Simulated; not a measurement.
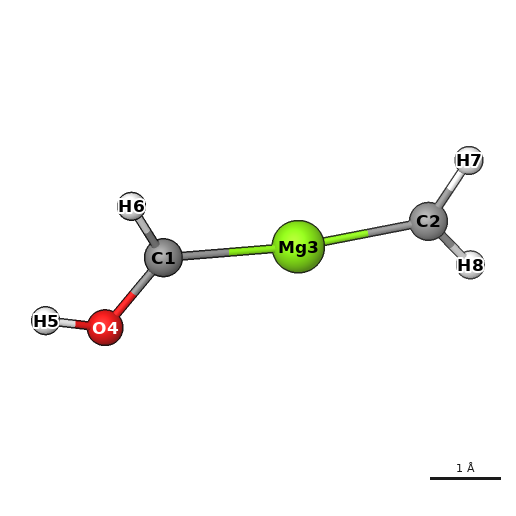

Orthographic view with a scale bar. The computed structure is the end point of a PBE0-D4/def2-TZVP optimisation. No frequency run is at hand to confirm it as a minimum.

Reconstruct the coordinates (Å) as seen: x to the right, y up, z towards the viewer, origin at the mean of the atomic positions.

```xyz
8
C2H4MgO
C   -1.44  -0.10   0.57
C    2.36   0.42  -0.77
Mg   0.49   0.06  -0.18
O   -2.28  -1.10   0.30
H   -3.13  -1.00   0.74
H   -1.90   0.64   1.25
H    2.94   1.29  -0.47
H    2.96  -0.20  -1.44
```

The PBE0-D4/def2-TZVP run behind this (8 atoms in its input) took 34 s on 2 threads of Arm Neoverse V1. The host was shared with other jobs. The program was a development build.
